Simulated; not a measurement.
# Ta on several prototypes: ranking of structure types by relaxed energy, by script

Aim: a ranking of structure types by relaxed energy, for Ta on several prototypes, run from a script.

All numbers are computed with an electronic-structure code through its Python package. Level of theory: DFT PBE, plane waves, PAW.

## 1. The system

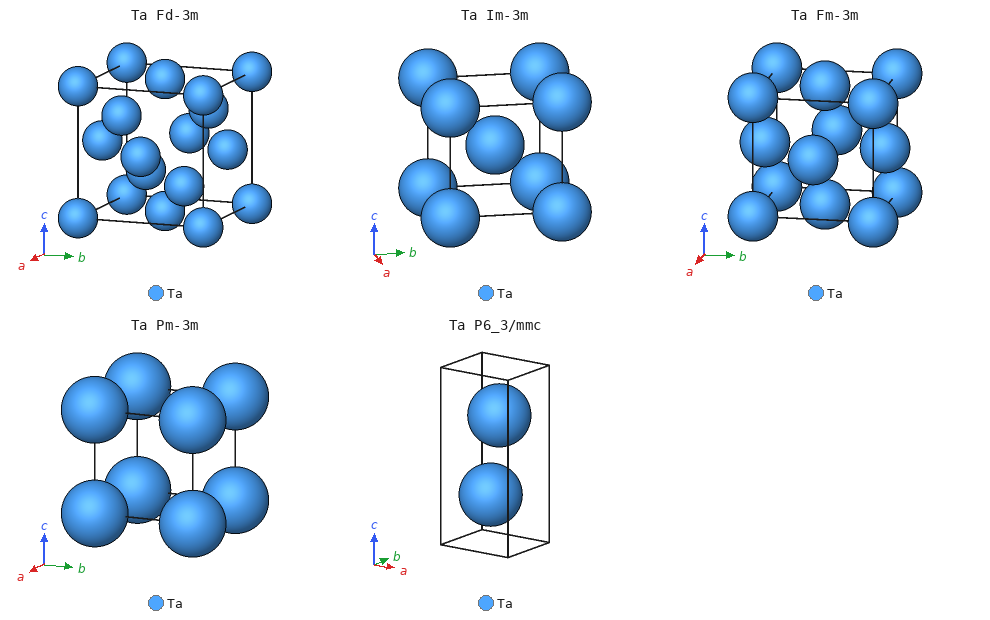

The starting structures, one conventional cell each, each at its own scale.

The script holds or builds the structure itself.

## 2. Script

Input file ta_prototypes.py:

```python
# -*- coding: utf-8 -*-
"""Ta on common prototypes, each relaxed."""

import warnings

import dft as az
import numpy as np
import spglib

XC = "pbe"
CUTOFF = 420
KSPACING = 0.15
SMEARING = "cold"
SIGMA = 0.1


def diamond(A, a):
    return az.Crystal.diamond(A, a=a)


def bcc(first, a):
    return (
        az.Lattice.bcc(a)
        .space_group(229)
        .atom(first, [0, 0, 0])
        .primitive()
    )


def fcc(first, a):
    return (
        az.Lattice.fcc(a)
        .space_group(225)
        .atom(first, [0, 0, 0])
        .primitive()
    )


def sc(a_site, a):
    return (
        az.Lattice.cubic(a)
        .space_group(221)
        .atom(a_site, [0, 0, 0])
    )


def hcp(A, a):
    return (
        az.Lattice.from_parameters(a, a, 1.633 * a, alpha=90, beta=90, gamma=120)
        .space_group(194)
        .atom(A, [1 / 3, 2 / 3, 0.25])
    )


def compute(name, crystal):
    calc = (
        crystal.calculation()
        .functional(XC)
        .basis(CUTOFF)
        .kpoints(spacing=KSPACING)  # sampling of the Brillouin zone
        .occupations(SMEARING, width=SIGMA)  # smearing steadies the SCF of a metal
        .stress()  # GPa
        .band_table()  # levels at the mesh points
    )
    calc = calc.relax(force_tolerance=0.03, max_steps=40, cell=True)
    return calc.run()


def space_group(outcome):
    sites = outcome.report["lattice"]["sites"]
    kinds = sorted({site["symbol"] for site in sites})
    cell = (outcome.lattice.cell_ang, [site["position_frac"] for site in sites], [kinds.index(site["symbol"]) for site in sites])
    return spglib.get_spacegroup(cell, symprec=0.01)


def pressure_gpa(outcome):
    return float(np.trace(outcome.report["stress_gpa"]) / 3)


def volume_per_atom(outcome):
    return abs(np.linalg.det(outcome.lattice.cell_ang)) / len(outcome.lattice.sites)

# starting lattice constants are rough guesses; the relaxation finds the rest
warnings.simplefilter("ignore", az.DeckWarning)

phases = {}
phases["diamond"] = diamond("Ta", 5.72)
phases["bcc"] = bcc("Ta", 3.3)
phases["fcc"] = fcc("Ta", 4.16)
phases["sc"] = sc("Ta", 2.71)
phases["hcp"] = hcp("Ta", 2.94)

done = {}
for name, crystal in phases.items():
    try:
        done[name] = compute(name, crystal)
    except az.NonConvergedError as error:
        print(name, "did not converge:", str(error)[:120])

energy = {name: o.report["energy_sigma0_ev"] / len(o.lattice.sites) for name, o in done.items()}
lowest = min(energy.values())
rows = [(name, len(o.lattice.sites), 1000 * (energy[name] - lowest), space_group(o), pressure_gpa(o), volume_per_atom(o)) for name, o in done.items()]
rows.sort(key=lambda row: row[2])
print("| phase | atoms | dE (meV/atom) | space group | P (GPa) | V (A^3/atom) |")
print("| --- | --- | --- | --- | --- | --- |")
for row in rows:
    print(f"| {row[0]} | {row[1]:d} | {row[2]:.1f} | {row[3]} | {row[4]:.2f} | {row[5]:.3f} |")
```

## 3. The calls as engine input

The engine receives this input (first run):

```yaml
crystal:
  lattice:
    - [0.0, 2.86, 2.86]
    - [2.86, 0.0, 2.86]
    - [2.86, 2.86, 0.0]
  atoms:
    - { symbol: Ta, position: [0.0, 0.0, 0.0] }
    - { symbol: Ta, position: [0.25, 0.25, 0.25] }
basis:
  ecutwfc: 420.0
kpoints:
  mp_grid:
    kspacing: 0.15
hamiltonian:
  xc: pbe
scf:
  occupations:
    method: cold
    width: 0.1
relax:
  f_tol: 0.03
  max_steps: 40
  cell: {}
output:
  stress: true
  eigenvalues: true
```

## 4. The run

Command:

```console
python ta_prototypes.py
```

Standard output:

```text
| phase | atoms | dE (meV/atom) | space group | P (GPa) | V (A^3/atom) |
| --- | --- | --- | --- | --- | --- |
| bcc | 1 | 0.0 | Im-3m (229) | 0.00 | 18.269 |
| fcc | 1 | 242.4 | Fm-3m (225) | 0.02 | 18.826 |
| hcp | 2 | 279.7 | P6_3/mmc (194) | 0.00 | 18.732 |
| sc | 1 | 1117.3 | Pm-3m (221) | -0.01 | 20.680 |
| diamond | 2 | 2895.1 | Fd-3m (227) | 0.00 | 28.425 |
```

Run time: 1.9 min. Hardware: 1 thread of Arm Neoverse V1, shared host; peak memory 0.48 GiB.

## 5. What each run gave

From the records of these 5 runs:

| run | system | space group at the end | energy from run 2 (meV/atom) | final volume (Å³/atom) | pressure (GPa) | SCF cycles in all | CPU time (s) |
| --- | --- | --- | --- | --- | --- | --- | --- |
| 1 | Ta (2 atoms) | Fd-3m | 2895.09 | 28.42 | 0.00 | 37 | 27 |
| 2 | Ta (1 atom) | Im-3m | 0.00 | 18.27 | 0.00 | 20 | 11 |
| 3 | Ta (1 atom) | Fm-3m | 242.39 | 18.83 | 0.02 | 27 | 16 |
| 4 | Ta (1 atom) | Pm-3m | 1117.34 | 20.68 | -0.01 | 24 | 12 |
| 5 | Ta (2 atoms) | P6_3/mmc | 279.70 | 18.73 | 0.00 | 38 | 48 |

Energies are extrapolated to zero smearing width, as in the script. 

## 6. Path of the relaxation of run 3

The steps of the relaxation:

| step | energy from step 1 (eV/cell) | largest force component (eV/Å) | pressure (GPa) | volume (Å³) |
| --- | --- | --- | --- | --- |
| 1 | 0.0000 | 0.0000 | 9.24 | 18.00 |
| 2 | 0.0833 | 0.0000 | -15.82 | 20.80 |
| 3 | -0.0224 | 0.0000 | -1.12 | 18.94 |
| 4 | -0.0228 | 0.0000 | -0.06 | 18.83 |
| 5 | -0.0228 | 0.0000 | 0.00 | 18.83 |
| 6 | -0.0232 | 0.0000 | 0.02 | 18.83 |

Step 1 is the start. Step 6 repeats the geometry before it on a plane-wave basis chosen anew for that cell, so its energy need not be comparable with the rows above. Step 2 was tried and not accepted.

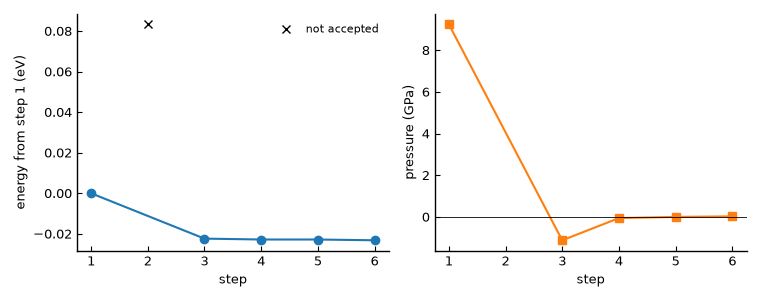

Energy and pressure along the relaxation.

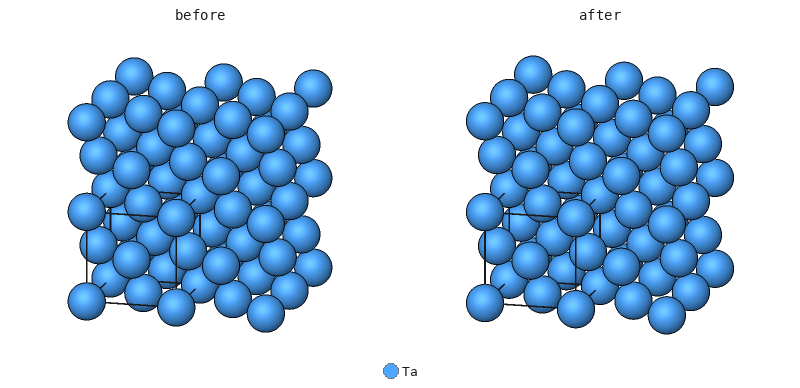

Before and after, at one scale. The change is too small to see at this scale.

Lengths and angles in the start's conventional setting:

|  | before | after | change |
| --- | --- | --- | --- |
| a (Å) | 4.160 | 4.223 | +1.5 % |
| b (Å) | 4.160 | 4.223 | +1.5 % |
| c (Å) | 4.160 | 4.223 | +1.5 % |
| volume (Å³/atom) | 18.00 | 18.83 | +4.6 % |
| shortest distance (Å) | 2.942 | 2.986 | +1.5 % |
| space group (0.01 Å) | Fm-3m | Fm-3m | same |

The run keeps the 48 symmetry operations of the start, so it could not have lowered the symmetry.

## 7. The relaxation of run 5, step by step

Step by step:

| step | energy from step 1 (eV/cell) | largest force component (eV/Å) | pressure (GPa) | volume (Å³) |
| --- | --- | --- | --- | --- |
| 1 | 0.0000 | 0.0000 | 8.34 | 35.94 |
| 2 | -0.0769 | 0.0000 | -5.02 | 38.45 |
| 3 | -0.1140 | 0.0000 | -2.03 | 37.83 |
| 4 | -0.1224 | 0.0000 | 0.51 | 37.38 |
| 5 | -0.1235 | 0.0000 | -0.01 | 37.46 |
| 6 | -0.1235 | 0.0000 | 0.00 | 37.46 |
| 7 | -0.1246 | 0.0000 | 0.02 | 37.46 |
| 8 | -0.1246 | 0.0000 | 0.00 | 37.46 |
| 9 | -0.1246 | 0.0000 | 0.00 | 37.46 |

Step 1 is the start. Steps 7, 9 each repeat the geometry before them on a plane-wave basis chosen anew, so the energy can jump there without any move.

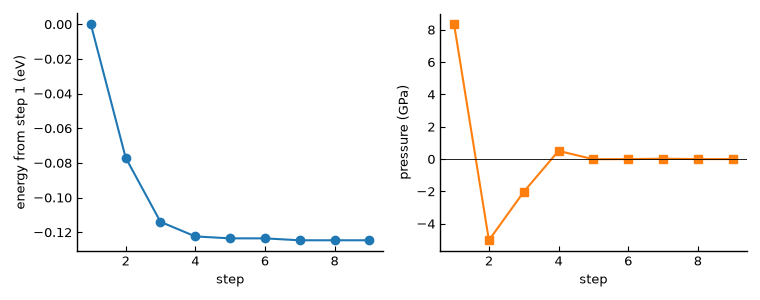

Energy and pressure along the relaxation.

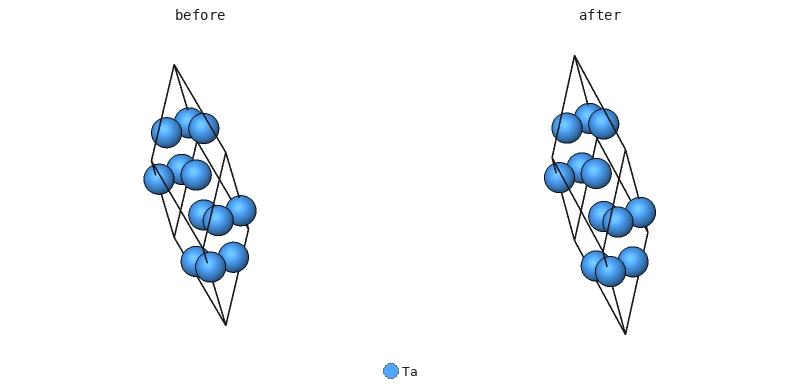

The structure before (left) and after (right) the relaxation, drawn at the same scale.

|  | before | after | change |
| --- | --- | --- | --- |
| a (Å) | 2.940 | 2.901 | -1.3 % |
| b (Å) | 2.940 | 2.901 | -1.3 % |
| c (Å) | 4.801 | 5.139 | +7.0 % |
| volume (Å³/atom) | 17.97 | 18.73 | +4.2 % |
| shortest distance (Å) | 2.940 | 2.901 | -1.3 % |
| space group (0.01 Å) | P6_3/mmc | P6_3/mmc | same |

The run keeps the 24 symmetry operations of the start, so it could not have lowered the symmetry.

## 8. Results

```
        quantity           value
   runs compared               5
          lowest   run 2 (Im-3m)
next above it by  242.4 meV/atom
```

In words: By space group at the end of each run: Im-3m (+0 meV an atom, 18.3 Å³), Fm-3m (+242 meV an atom, 18.8 Å³), P6_3/mmc (+280 meV an atom, 18.7 Å³), Pm-3m (+1117 meV an atom, 20.7 Å³) and Fd-3m (+2895 meV an atom, 28.4 Å³). In run 3, over 3 moves the cell grew by 4.6 % in volume, and the space group stayed Fm-3m. In run 5, the volume grew by 4.2 % over 6 moves, and the space group stayed P6_3/mmc. Reading the output:
- The run is spin-unpolarised.
- Pressure is positive in compression.
- Spin-orbit coupling, which matters for elements this heavy, is left out.
- The cells are built on prototypes, so they need not be phases found in nature. Rows bear the name of their start, and a relaxation keeps or raises the symmetry. Differences under 10 to 15 meV an atom lie within the error of mesh and functional.
